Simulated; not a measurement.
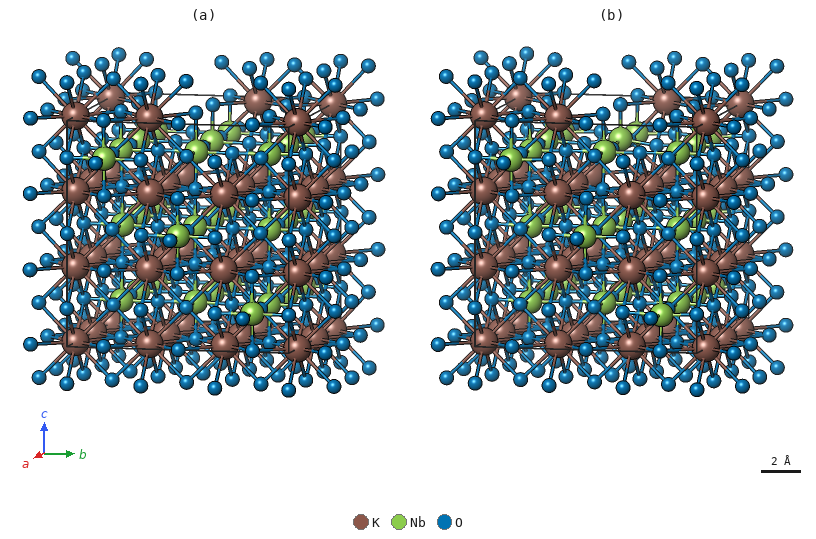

The structure of a defect cell of composition K$_{27}$Nb$_{27}$O$_{80}$ before (left) and after (right) a relaxation, at one scale.

Style: ball-and-stick. Shown: the cell of the calculation (origin shifted), slightly off an axis.

The atoms of the start lie slightly off their symmetric places, so part of the fall in energy undoes that.

Method: DFT, PBEsol, PAW, plane waves. (plane-wave cutoff 420 eV; k-point mesh 1 × 1 × 1; mesh shifted by (0.25, 0.25, 0.25); collinear spin; atoms relaxed in a fixed cell; force threshold 0.03 eV/Å; at most 80 steps)

**Summarise the run.**

The energy falls by 2.073 eV per cell of the calculation in 8 geometry steps. The largest force component goes from 2.3 to 0.024 eV/Å. The largest move is that of an O atom, 0.17 Å roughly along +c. Largest moves by element: O 0.17 Å, Nb 0.14 Å, K 0.10 Å. The lattice vectors keep their values. Some distances before and after: K–Nb 3.390 → 3.577 Å, K–Nb 3.448 → 3.632 Å, K–O 2.770 → 2.944 Å, K–O 2.794 → 2.938 Å. Bond angles that change, for instance: O–Nb–O 179.0° → 162.9°, O–Nb–O 177.6° → 162.9°, O–Nb–O 177.2° → 163.1°. Cost: 21 s on 1 × NVIDIA GB200 with 8 threads of Arm Neoverse-V2, peak memory 2.3 GiB.
